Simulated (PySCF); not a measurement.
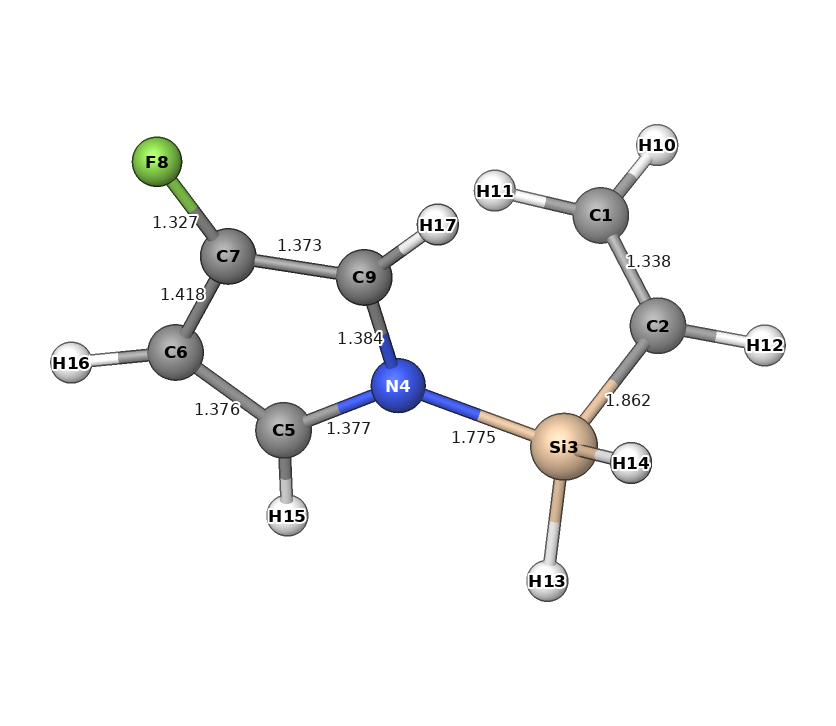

The numbers beside the sticks are distances in Å. Sticks don't show bond order. The geometry was computed by an optimisation with PBE0-D3(BJ)/def2-SVP. No frequency run is at hand to confirm it as a minimum.

Which of the marked bonds are single, double, triple or aromatic?

C1–C2 double; C2–Si3 single; Si3–N4 single; N4–C5 aromatic; N4–C9 aromatic; C5–C6 aromatic; C6–C7 aromatic; C7–F8 single; C7–C9 aromatic.

Write the SMILES.

C=C[SiH2]n1ccc(F)c1

The PBE0-D3(BJ)/def2-SVP geometry optimisation behind this (17 atoms in its input) took 98 s of wall time on one thread of Arm Neoverse V2, with a peak memory of 0.71 GiB. The host was shared, so the time is rough.
